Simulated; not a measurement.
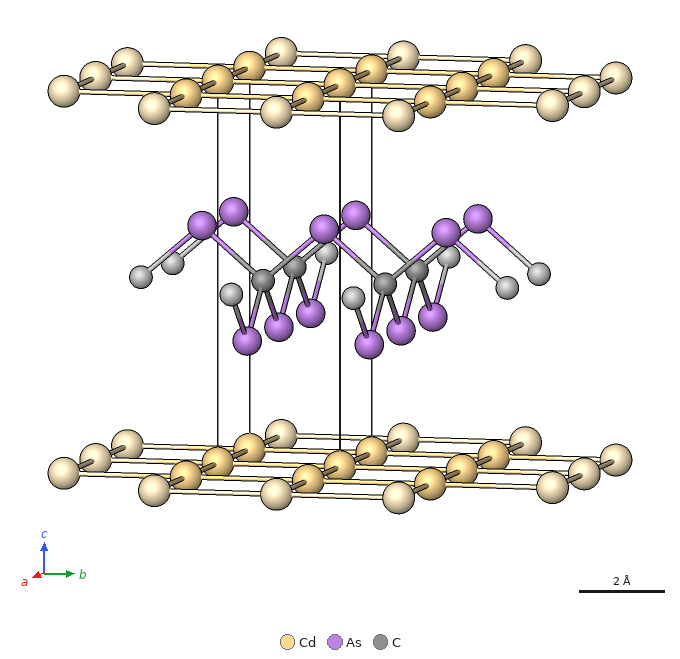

Fig. 1: The structure (ball-and-stick view of the cell of the calculation, repeated 2 × 2 × 1, seen slightly off an axis; neighbours outside the cell are drawn fainter). An atom can appear more than once, as a periodic image. Near neighbours in the periodic cell (some may lie outside the picture): Cd has 4 Cd at 3.00 Å; As has 2 C at 1.97 Å; C has 4 As at 1.97 Å.

## Wannier-function calculation of CdAs2C

The run: Wannier-function calculation of CdAs2C (P-4m2, 4 atoms in the cell). Method and program: maximally localised Wannier functions of PBE bands, plane waves, PAW, no spin polarisation.

The structure was built on a prototype by a generator; it need not be a known phase. The geometry comes from this level: r2SCAN. It belongs to a series of runs on one base structure; here: anion s p.

The input
```yaml
crystal:
  lattice:
    - [2.9975611375, 0.0, 0.0]
    - [0.0, 2.9975611375, 0.0]
    - [0.0, 0.0, 9.1359412874]
  atoms:
    - { symbol: Cd, position: [0.0, 0.0, 0.0] }
    - { symbol: As, position: [0.0, 0.5, 0.360316501] }
    - { symbol: C, position: [0.5, 0.5, 0.5] }
    - { symbol: As, position: [0.5, 0.0, 0.639683499] }
kpoints:
  mp_grid: { grid: [6, 6, 2] }
  band_path:
    path:
      - [[0.0, 0.0, 0.0], [-2.296614232419e-116, 0.5, -3.346668899084e-67], [0.5, 0.5, -3.077432053995e-32], [0.0, 0.0, 0.0], [-3.58954597172e-50, -4.206318504194e-85, 0.5], [-3.58954597172e-50, 0.5, 0.5], [0.5, 0.5, 0.5], [-3.58954597172e-50, -4.206318504194e-85, 0.5]]
      - [[-2.296614232419e-116, 0.5, -3.346668899084e-67], [-3.58954597172e-50, 0.5, 0.5]]
      - [[0.5, 0.5, -3.077432053995e-32], [0.5, 0.5, 0.5]]
    npoints: 10
hamiltonian:
  xc: pbe
scf:
  occupations: { method: fermi_dirac, width: 0.02 }
  n_extra_bands: 6
output:
  forces: false
  stress: false
  eigenvalues: true
  wannier:
    kmesh: [8, 8, 4]
    projections:
      - { species: C, l: s, shell: 2 }
      - { species: C, l: p, shell: 2 }
      - { species: As, l: s, shell: 4 }
      - { species: As, l: p, shell: 4 }
    minimise: true
    write_hr: true
    conv_tol: 1.0e-08
    max_iter: 3000
  write_density: true
  write_potential: true
  elf: true
  volumetric_format: npy
```

File wannier.win
```
! dft wannier90 interface
! projections by site (counted from 0) and shell: 2 2S, 2 2P, 1 4S, 3 4S, 1 4P, 3 4P
! states of the run's bands (counted from 1): combinations of 15-39
! their least projectability: 0.5648
num_bands = 12
num_wann  = 12
num_iter  = 2000
conv_tol = 1e-8
conv_window = 5
guiding_centres = true
write_hr = true

begin unit_cell_cart
Ang
             2.9975611375                      0.0                      0.0
                      0.0             2.9975611375                      0.0
                      0.0                      0.0             9.1359412874
end unit_cell_cart

begin atoms_frac
Cd                       0.0                      0.0                      0.0
As                       0.0                      0.5              0.360316501
C                        0.5                      0.5                      0.5
As                       0.5                      0.0              0.639683499
end atoms_frac

mp_grid = 8 8 4
```

Machine: 4 threads of Arm Neoverse V2, 24 GiB of memory available, shared host.

Run as:
```bash
dft run input.yaml --threads 4 --pin off --max-ram 3686MiB --backend cpu --events-out ev --progress --plain --runs-dir out
```

What the program printed
```
scf.n_extra_bands = 6 over 27 filled bands (N_el = 54.0): the run solves 33 bands
Engine: dft, aarch64-unknown-linux-gnu
Pseudopotentials: kind: paw
Pseudopotential: Cd, paw, valence charge 20, recommended cutoff 420 eV (normal), Cd.paw
Pseudopotential: As, paw, valence charge 15, recommended cutoff 420 eV (normal), As.paw
Pseudopotential: C, paw, valence charge 4, recommended cutoff 420 eV (normal), C.paw
Functional definition: PBE
  parameter kappa = 0.804
  parameter beta = 0.06672455060314922
  exchange = pbe_x(kappa = kappa, mu = beta*pi^2/3)
  correlation = pbe_c(beta = beta)
Crystal: 4 atoms, lattice volume = 82.090 Å³
Basis set: ecut = 420 eV, 1535 PW (Γ)
Bands: 33, of which v1, the nominal top of the filled ones, is band 27 counted from 1 (26 counted from 0)
Symmetry: 8 space group operations
Space group: P-4m2 (ITA 115), of the structure as read, at distance tolerance 4.3e-5 Å
k-points: 20 of 72
Non-local potential: Cd, projectors of the file, l = 0: 3, l = 1: 2, l = 2: 2, l = 3: 1
Non-local potential: As, projectors of the file, l = 0: 2, l = 1: 2, l = 2: 3, l = 3: 1
Non-local potential: C, projectors of the file, l = 0: 2, l = 1: 2, l = 2: 1
PAW form: soft (Blöchl's): semilocal exchange-correlation on the pseudo side does not see the compensation charge
PAW one-centre angular grid: Cd, 590 points (default); XC on 64 Gauss nodes
PAW one-centre angular grid: As, 590 points (default); XC on 64 Gauss nodes
PAW one-centre angular grid: C, 110 points (default); XC on 64 Gauss nodes
Initial density: superposition of atomic densities (neutral atoms: chi_scale 0, normalization atom), corrected by the library's trained network
Initial wavefunctions: pseudopotential atomic-orbital guess
Functional: x = pbe(κ = 0.804, μ = 0.2195149727645171), c = pbe(β = 0.06672455060314922)
SCF iter   1: F=—  HF=-18215.703833 eV  |F-HF|=—  |Δ(HF+E_count)|=         —  Δρ=5.67e-3  dr2=2.54e-1  ethr=1.77e-3  ⟨swp⟩=6.1  Hψ=2542  notcnv=0
preconditioner: auto → LDOS  [insulator: Δε(μ)=0.288 eV  Ē_g=10.924 eV  σ=0.020 eV  W_gap=0.50  n_scr=26 (ndim 8)  ℏωp=20.9 eV  f_vac=0.054  D(μ)=1.39/eV (n_scr^D=4)  ε∞_Penn≈4.7  β→1.0]
SCF iter   2: F=—  HF=-18215.685603 eV  |F-HF|=—  |Δ(HF+E_count)|=   1.82e-2  Δρ=6.60e-3  dr2=1.07e-1  ethr=4.70e-4  ⟨swp⟩=2.5  Hψ=1046  notcnv=0  defer=24
SCF iter   3: F=—  HF=-18215.660034 eV  |F-HF|=—  |Δ(HF+E_count)|=   2.56e-2  Δρ=1.01e-3  dr2=3.56e-3  ethr=1.98e-4  ⟨swp⟩=2.1  Hψ=1034  notcnv=0  defer=24
SCF iter   4: F=—  HF=-18215.659552 eV  |F-HF|=—  |Δ(HF+E_count)|=   4.82e-4  Δρ=7.27e-4  dr2=8.25e-4  ethr=6.60e-6  ⟨swp⟩=2.0  Hψ=1020  notcnv=0  defer=25
SCF iter   5: F=—  HF=-18215.659459 eV  |F-HF|=—  |Δ(HF+E_count)|=   9.31e-5  Δρ=2.51e-4  dr2=6.38e-5  ethr=1.53e-6  ⟨swp⟩=2.0  Hψ=1060  notcnv=0  defer=25
SCF iter   6: F=—  HF=-18215.659448 eV  |F-HF|=—  |Δ(HF+E_count)|=   1.13e-5  Δρ=6.59e-5  dr2=5.43e-6  ethr=1.18e-7  ⟨swp⟩=2.0  Hψ=845  notcnv=0  defer=25
SCF iter   7: F=—  HF=-18215.659450 eV  |F-HF|=—  |Δ(HF+E_count)|=   2.65e-6  Δρ=1.59e-5  dr2=7.69e-7  ethr=1.01e-8  ⟨swp⟩=2.0  Hψ=881  notcnv=0  defer=25
SCF iter   8: F=-18215.659450 eV  HF=-18215.659450 eV  |F-HF|=6.28e-9  |Δ(HF+E_count)|=   6.52e-8  Δρ=3.52e-6  dr2=1.57e-8  ethr=1.85e-10  ⟨swp⟩=6.0  Hψ=2224  notcnv=0
SCF 1 converged in 8 iterations: F = -18215.659450 eV  dr2 = 1.57e-8
  greatest PAW one-centre occupation: 1.000 electrons in one spin orbital (limit 2), on the Cd atom at site 0 (counted from 0), in its partial waves of l = 0
NSCF: frozen V_eff on 93 k-points
NSCF: frozen V_eff on 48 k-points
the Wannier pass solved 48 of the 256 points of its mesh, and has the states at the others by symmetry: states obtained by the crystal's operations at points that were solved too leave a residual of 3.68e-13 eV (read by the count's bands and the next), within 6.67e-6 eV
NSCF: frozen V_eff on 48 k-points
the Wannier pass solved 48 of the 256 points of its mesh, and has the states at the others by symmetry: states obtained by the crystal's operations at points that were solved too leave a residual of 4.64e-13 eV (read by the count's bands and the next), within 6.67e-6 eV
SCF converged after 8 iterations
Free energy (F): -18215.659450 eV
Harris-Foulkes:  -18215.659450 eV  (|F-HF|=6.28e-9)
Internal energy: -18215.657197 eV  (E = F + TS)
E sigma→0 (E₀):  -18215.658323 eV
Entropy (-TS):   -0.002254 eV (-0.563 meV/atom)
Fermi energy:    9.883362 eV
--- Per-component energies (eV) ---
  E_band       = -969.699442
  E_kinetic    = 799.314525
  E_local      = -7300.845114  (includes V_loc(G=0)·N_el)
  E_nonlocal   = -1281.333520
  E_hartree    = 3666.897507
  E_xc         = -382.828874
  E_vxc        = -439.049889  (∫ρ·V_xc dr)
  E_paw        = -7851.829380  (= ΣΔE_a)
  E_vpaw       = -81.577885  (= ΣTr[D̂ρ^β])
  E_aug_tail   = 0.000034  (compensation charges beyond the density's cutoff)
  E_ewald      = -5865.032374
  E_smearing   = -0.002254  (= −TS)
  E_closure    = 0.000000  (closes the sum)
  Σ components = -18215.659450   (vs F -18215.659450, Δ=0.00e0)
--- Band table (eV; the first three rows and the last of 20) ---
  k-point 0: bands = ["-92.4681", "-53.5451", "-53.4933", "-53.4933", "-26.6210", "-26.6185", "-26.5684", "-26.5663", "-26.5448", "-26.5448", "-26.4967", "-26.4967", "-26.4902", "-26.4902", "-7.2680", "-3.2703", "0.8779", "1.1789", "1.9112", "1.9112", "2.1462", "2.1949", "5.2234", "6.3524", "6.3524", "6.4114", "11.6189", "11.7416", "12.6488", "12.6488", "13.3256", "16.3810", "16.3810"]
  k-point 1: bands = ["-92.4681", "-53.5451", "-53.4933", "-53.4933", "-26.6210", "-26.6185", "-26.5685", "-26.5663", "-26.5448", "-26.5448", "-26.4967", "-26.4967", "-26.4902", "-26.4902", "-7.2675", "-3.2795", "0.8771", "1.1928", "1.9112", "1.9112", "2.1461", "2.4609", "4.1712", "6.3526", "6.3526", "7.8755", "10.2460", "12.6394", "12.6394", "12.6557", "12.7673", "16.4242", "16.4242"]
  k-point 2: bands = ["-92.4676", "-53.5444", "-53.5016", "-53.4928", "-26.6154", "-26.6103", "-26.5708", "-26.5689", "-26.5487", "-26.5443", "-26.4963", "-26.4927", "-26.4918", "-26.4900", "-6.8986", "-2.9616", "0.9931", "1.3378", "1.7587", "1.9229", "2.0496", "2.3377", "4.3643", "5.7539", "6.5655", "6.5669", "9.8757", "12.3502", "12.5053", "12.8887", "14.5059", "14.9997", "16.3540"]
  k-point 19: bands = ["-92.4644", "-53.5401", "-53.5235", "-53.5235", "-26.5883", "-26.5883", "-26.5698", "-26.5622", "-26.5622", "-26.5489", "-26.5048", "-26.4936", "-26.4772", "-26.4772", "-2.3349", "-0.7475", "-0.7475", "1.1092", "1.4724", "1.4724", "1.9132", "2.4975", "3.0086", "5.4298", "6.4736", "6.4736", "7.3908", "11.4125", "12.7216", "12.7216", "13.5882", "13.5882", "13.6744"]
Wannier search: line search 1 of at most 3000: gauge-dependent spread (as the search counts it) 6.5566178 Å², largest recent change 1.9e0 Å² and fall left 9.5e-3 Å² against conv_tol 1.0e-8 Å², 0 stops escaped
```

File rho_z.tsv
```
# z_ang	rho[e/angstrom^3]
# format = dft-planar-average/11
# lattice	2.997561137	0.000000000	0.000000000
# lattice	0.000000000	2.997561137	0.000000000
# lattice	0.000000000	0.000000000	9.135941287
# sites	4
# site	48	0.000000000	0.000000000	0.000000000
# site	33	0.000000000	1.498780569	3.291830398
# site	6	1.498780569	1.498780569	4.567970644
# site	33	1.498780569	0.000000000	5.844110889
0.000000	2.327400e0
0.142749	2.145411e0
0.285498	1.685147e0
0.428247	1.138777e0
0.570996	6.782548e-1
0.713745	3.765666e-1
0.856494	2.132433e-1
0.999244	1.314478e-1
1.141993	8.826006e-2
1.284742	6.427042e-2
1.427491	5.147990e-2
1.570240	4.637428e-2
1.712989	4.781233e-2
1.855738	5.588042e-2
1.998487	7.155191e-2
2.141236	9.650455e-2
2.283985	1.328832e-1
2.426734	1.836654e-1
2.569483	2.619166e-1
2.712233	4.094027e-1
2.854982	6.997908e-1
2.997731	1.168811e0
3.140480	1.681062e0
3.283229	1.938266e0
3.425978	1.755657e0
3.568727	1.281102e0
3.711476	8.247056e-1
3.854225	5.586483e-1
3.996974	4.631941e-1
4.139723	4.530541e-1
4.282472	4.662807e-1
4.425222	4.768724e-1
4.567971	4.802298e-1
4.710720	4.768724e-1
4.853469	4.662807e-1
4.996218	4.530541e-1
5.138967	4.631941e-1
5.281716	5.586483e-1
5.424465	8.247056e-1
5.567214	1.281102e0
5.709963	1.755657e0
5.852712	1.938266e0
5.995461	1.681062e0
6.138211	1.168811e0
6.280960	6.997908e-1
6.423709	4.094027e-1
6.566458	2.619166e-1
6.709207	1.836654e-1
6.851956	1.328832e-1
6.994705	9.650455e-2
7.137454	7.155191e-2
7.280203	5.588042e-2
7.422952	4.781233e-2
7.565701	4.637428e-2
7.708450	5.147990e-2
7.851200	6.427042e-2
7.993949	8.826006e-2
8.136698	1.314478e-1
8.279447	2.132433e-1
8.422196	3.765666e-1
8.564945	6.782548e-1
8.707694	1.138777e0
8.850443	1.685147e0
8.993192	2.145411e0
```

File v_z.tsv
```
# z_ang	v_es[eV]	v_tot[eV]
# format = dft-planar-average/11
# xc	pbe
# density_cutoff_ev	1680
# datasets	Cd=:simpson_from_first_knot:soft	As=:simpson_from_first_knot:soft	C=:simpson_from_first_knot:soft
# lattice	2.997561137	0.000000000	0.000000000
# lattice	0.000000000	2.997561137	0.000000000
# lattice	0.000000000	0.000000000	9.135941287
# sites	4
# site	48	0.000000000	0.000000000	0.000000000
# site	33	0.000000000	1.498780569	3.291830398
# site	6	1.498780569	1.498780569	4.567970644
# site	33	1.498780569	0.000000000	5.844110889
0.000000	1.421275e0	-1.184254e1
0.142749	1.707966e0	-1.136273e1
0.285498	2.504520e0	-1.002093e1
0.428247	3.693834e0	-8.029035e0
0.570996	5.187759e0	-5.565038e0
0.713745	6.934142e0	-2.747213e0
0.856494	8.781180e0	1.858549e-1
0.999244	1.040656e1	2.789829e0
1.141993	1.150271e1	4.683115e0
1.284742	1.216221e1	5.916309e0
1.427491	1.257707e1	6.678119e0
1.570240	1.279866e1	7.082683e0
1.712989	1.284763e1	7.088088e0
1.855738	1.271877e1	6.735586e0
1.998487	1.237991e1	6.001515e0
2.141236	1.178184e1	4.788059e0
2.283985	1.075427e1	3.030490e0
2.426734	9.108241e0	5.944395e-1
2.569483	7.261463e0	-2.013039e0
2.712233	5.938894e0	-4.058518e0
2.854982	5.446502e0	-5.219781e0
2.997731	5.575690e0	-5.629182e0
3.140480	5.888280e0	-5.674534e0
3.283229	5.992197e0	-5.764597e0
3.425978	5.689003e0	-6.133917e0
3.568727	5.054367e0	-6.720977e0
3.711476	4.369195e0	-7.273755e0
3.854225	3.961998e0	-7.537871e0
3.996974	3.760439e0	-7.687945e0
4.139723	3.412275e0	-8.037698e0
4.282472	2.733608e0	-8.727154e0
4.425222	1.830927e0	-9.659459e0
4.567971	1.389327e0	-1.011983e1
4.710720	1.830927e0	-9.659459e0
4.853469	2.733608e0	-8.727154e0
4.996218	3.412275e0	-8.037698e0
5.138967	3.760439e0	-7.687945e0
5.281716	3.961998e0	-7.537871e0
5.424465	4.369195e0	-7.273755e0
5.567214	5.054367e0	-6.720977e0
5.709963	5.689003e0	-6.133917e0
5.852712	5.992197e0	-5.764597e0
5.995461	5.888280e0	-5.674534e0
6.138211	5.575690e0	-5.629182e0
6.280960	5.446502e0	-5.219781e0
6.423709	5.938894e0	-4.058518e0
6.566458	7.261463e0	-2.013039e0
6.709207	9.108241e0	5.944395e-1
6.851956	1.075427e1	3.030490e0
6.994705	1.178184e1	4.788059e0
7.137454	1.237991e1	6.001515e0
7.280203	1.271877e1	6.735586e0
7.422952	1.284763e1	7.088088e0
7.565701	1.279866e1	7.082683e0
7.708450	1.257707e1	6.678119e0
7.851200	1.216221e1	5.916309e0
7.993949	1.150271e1	4.683115e0
8.136698	1.040656e1	2.789829e0
8.279447	8.781180e0	1.858549e-1
8.422196	6.934142e0	-2.747213e0
8.564945	5.187759e0	-5.565038e0
8.707694	3.693834e0	-8.029035e0
8.850443	2.504520e0	-1.002093e1
8.993192	1.707966e0	-1.136273e1
```

File wannier.spreads.toml
```
omega_i_ang2 = 33.26261185946527
omega_d_ang2 = 0.08089706068845302
omega_od_ang2 = 3.4438330291328603
omega_total_ang2 = 36.78734194928658
least_projectability = 0.5648274729830326
b_vectors_match_mmn = true
n_iter = 44
converged = true
rejected_fitted_steps = 0

[[wannier]]
r = [1.4987845624950837, 1.842193040333275, 4.329167156297823]
spread = 2.703740522315414

[[wannier]]
r = [1.8421976771340198, 1.4987875184585662, 4.806765508785527]
spread = 2.7037482668126707

[[wannier]]
r = [1.1553566210598953, 1.4987888654261579, 4.806754186322573]
spread = 2.7037550408043316

[[wannier]]
r = [1.4987832320228271, 1.1553523923616749, 4.329195707379307]
spread = 2.7037633949970186

[[wannier]]
r = [2.010178755898036, -0.0000004019867083409931, 5.649882127565439]
spread = 3.2243215612222755

[[wannier]]
r = [0.0000000805348565110433, 2.010178275530018, 3.486059854603355]
spread = 3.224325085633886

[[wannier]]
r = [0.00000010738411403465874, 0.9873842647321762, 3.4860617363128066]
spread = 3.2243327904066845

[[wannier]]
r = [0.9873847146579241, -0.00000020854208464524188, 5.649878854558229]
spread = 3.224335279952548

[[wannier]]
r = [1.498779565426425, 0.5355188458624548, 6.360643004837412]
spread = 3.268753373587529

[[wannier]]
r = [-0.5355186272327164, 1.4987798831872652, 2.7752980554873097]
spread = 3.2687549548351473

[[wannier]]
r = [0.5355184515058801, 1.4987798914546406, 2.7752978294848587]
spread = 3.2687554490290065

[[wannier]]
r = [1.4987792742856154, -0.5355182253670729, 6.360643683902909]
spread = 3.2687562296895862

[[curvature_check]]
after_line_search = 13
omega_tilde_before_ang2 = 5.7053882700956144
krylov_steps = 48
lowest_ritz_value_ang2 = -1.7979392349060168
residual_ang2 = 3.1841610482779697e-17
settled = true
first_negative_step = 3
curvature_along_ang2 = -1.5684064998347642
angle_rad = 1.5707963267948966
omega_tilde_after_ang2 = 4.51331275011486
outcome = "escaped"

[[curvature_check]]
after_line_search = 44
omega_tilde_before_ang2 = 3.5247300898213134
krylov_steps = 40
lowest_ritz_value_ang2 = 0.05089634795414049
residual_ang2 = 6.065681765541532e-10
settled = true
outcome = "no-negative-curvature"
```

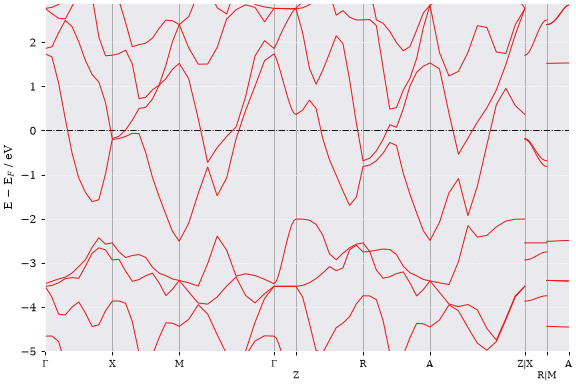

Fig. 2: Band structure along Γ–X–M–Γ–Z–R–A–Z|X–R|M–A, with energies from the Fermi level. Bands cross the Fermi level: a metal at this level of theory.

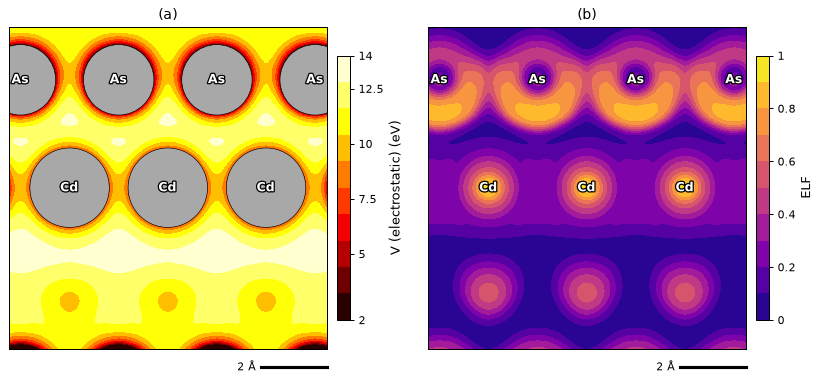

Fig. 3: (a) electrostatic potential energy of an electron; (b) electron localisation function on the (100) plane of the conventional cell. Grey discs, where drawn, cover atomic cores. Cd–Cd (3.00 Å): the ELF is about 0.25 at the midpoint. The strong features right at Cd lie inside the PAW spheres (semicore, d or f shells) and say nothing about bonding. Outside the cores the potential energy rises away from the atoms and is highest about 2.4 Å from the nearest atoms; outside the discs it spans about 11 eV, and its zero is arbitrary. The fields are those of the smooth PAW valence density.

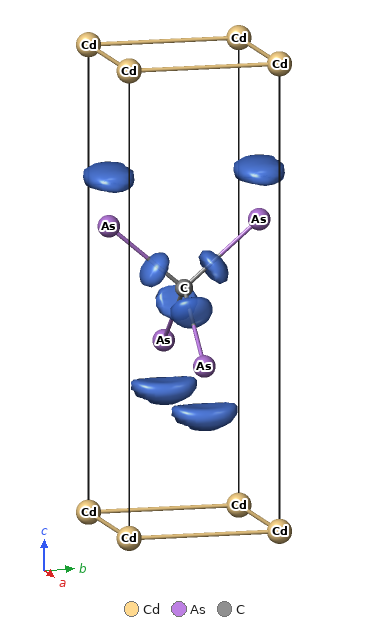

Fig. 4: Isosurface of the ELF at 0.8 (blue), seen slightly off an axis. Core shells and regions of very low density are left out. Sticks mark near contacts. The outline is the cell set on symmetry axes. Values along the shortest contacts: As–C (1.97 Å): the ELF peaks at about 0.85 between the atoms (localised, shared-pair bonding). Cd–Cd (3.00 Å): the ELF is about 0.25 at the midpoint.

Results in brief

- outcome: converged
- space group (tolerance 0.01 Å): P-4m2 (115)
- electrons treated: 54
- free energy: −18215.6595 eV
- total spread of the Wannier functions: 36.787 Å²
- Fermi energy: 9.883 eV
- band gap: none (metallic)
- wall time: 9.6 s (CPU time 36 s)
- peak memory: 0.63 GiB
